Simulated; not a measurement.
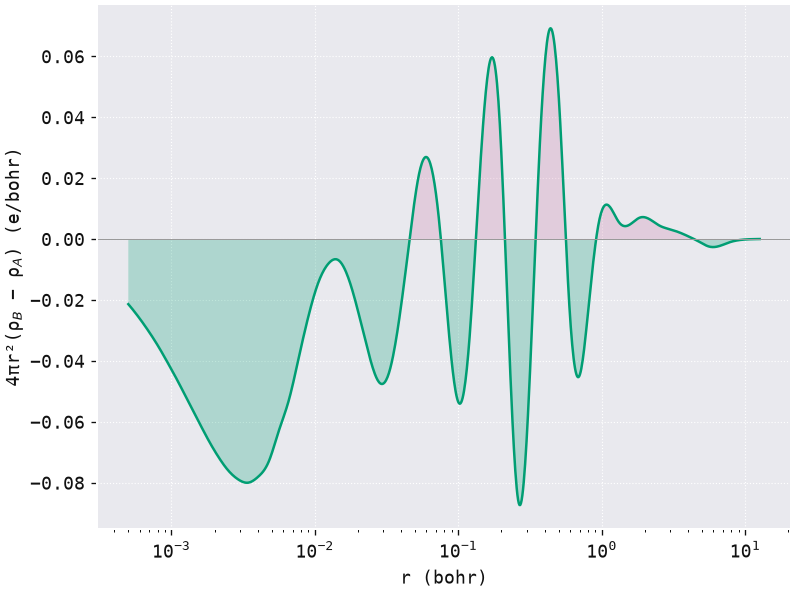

Atomic fermium (Fm) in [Rn] 5f12 7s2 (open shells shared over both j by 2j + 1) was computed by two methods: B86b + PBE correlation; PBEsol. Both runs are Dirac and spherical. Computed with the in-house radial solver.

The plot shows the radial density of run B less that of run A; on the logarithmic r axis, areas aren't charges.

A is B86b + PBE correlation and B is PBEsol.

**Where does the charge move between the methods?**

B holds 0.027 electrons more than A where the difference is positive (most at r = 0.44 bohr) and as many fewer where it is negative (most at r = 0.27 bohr), out of 100 electrons.

Time and hardware: of two timed runs behind this, the shorter took 0.16 s of wall time and the longer 0.17 s, on one thread (processor not recorded).
